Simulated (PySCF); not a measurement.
**C6H10ClNSi (SMILES C=C[SiH2][C@](C)(Cl)CC#N): density, localisation and related maps**

The calculation's input:

```
{"job": {"kind": "nmr", "xc": "PBE0", "basis": "pcSseg-1"}, "charge": 0, "multiplicity": 1}
C     -2.606103     1.284576     0.330754
C     -2.158309     0.040088     0.411351
Si    -0.966400    -0.736193    -0.818906
C      0.781712    -0.707387     0.002800
C      1.876554    -1.252841    -0.892579
Cl     0.646047    -1.797910     1.445314
C      1.157770     0.675346     0.541015
C      1.237257     1.634702    -0.528201
N      1.302067     2.393399    -1.381041
H     -3.282393     1.706543     1.059238
H     -2.314395     1.940415    -0.473989
H     -2.487401    -0.574091     1.241717
H     -0.886777     0.040350    -2.056303
H     -1.285562    -2.142940    -1.060484
H      1.988866    -0.602237    -1.758490
H      2.831247    -1.301712    -0.368340
H      1.625302    -2.251511    -1.241573
H      2.127143     0.641794     1.050592
H      0.403571     1.018858     1.255034
```

Command:

```sh
OMP_NUM_THREADS=1 python probes_run.py task.json out
```

Geometry: GFN2-xTB.

The calculation used PBE0/pcSseg-1, SCF density, gas phase, non-relativistic in PySCF.

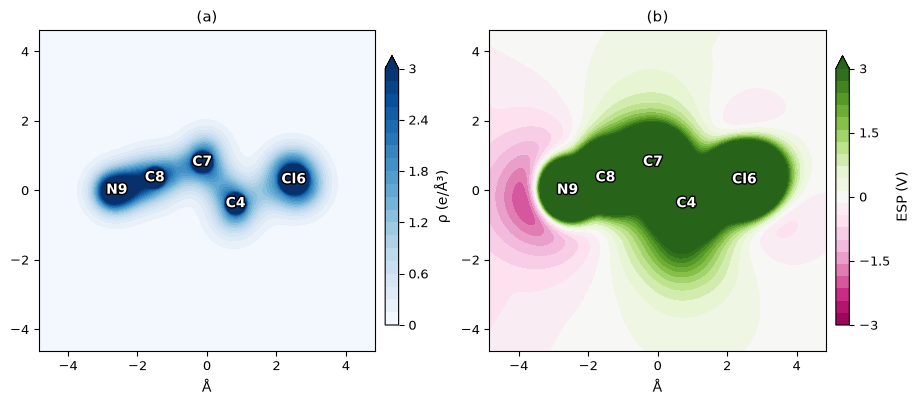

Figure 1. (a) electron density; (b) molecular electrostatic potential on the plane of atoms Cl6, C4 and C7.

> What do the fields say about this system?

The section cuts through C, Cl and N sites. C–N (1.14 Å): ρ is about 3.6 e/Å³ halfway. C–Cl (1.81 Å): ρ is about 1.2 e/Å³ halfway. C–C (1.44 Å): ρ at the midpoint is about 1.8 e/Å³. C–C (1.53 Å): ρ is about 1.6 e/Å³ halfway. In this plane, outside the dense part of the molecule, the potential is most negative (−2.1 V) near N9.

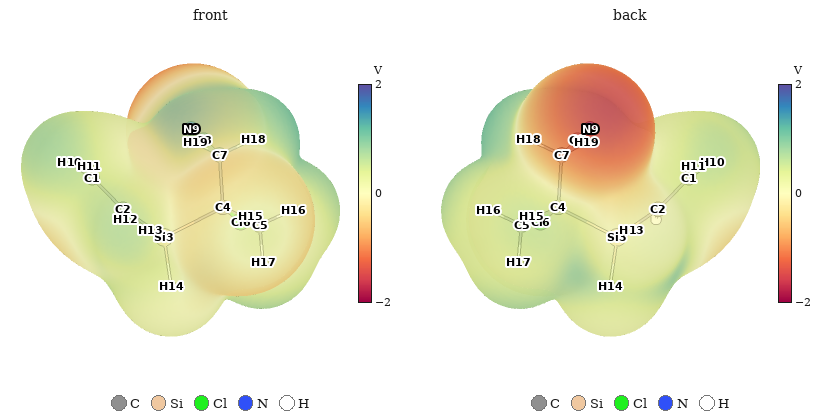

Figure 2. The electrostatic potential painted on the density surface at 0.001 e/bohr³, seen from the front and from behind; the colour scale runs from red (negative) to blue (positive).

> Where is the surface potential most negative and most positive?

The most negative region (about −1.5 V) lies over N9, the most positive (about +1.0 V) over H18. N9 is a likely acceptor of a hydrogen bond.

The PBE0/pcSseg-1 NMR shielding run behind this (19 atoms in its input) needed 51 s of wall time on one thread of Arm Neoverse V1, with a peak memory of 1 GiB. The host was shared, so the time is rough.
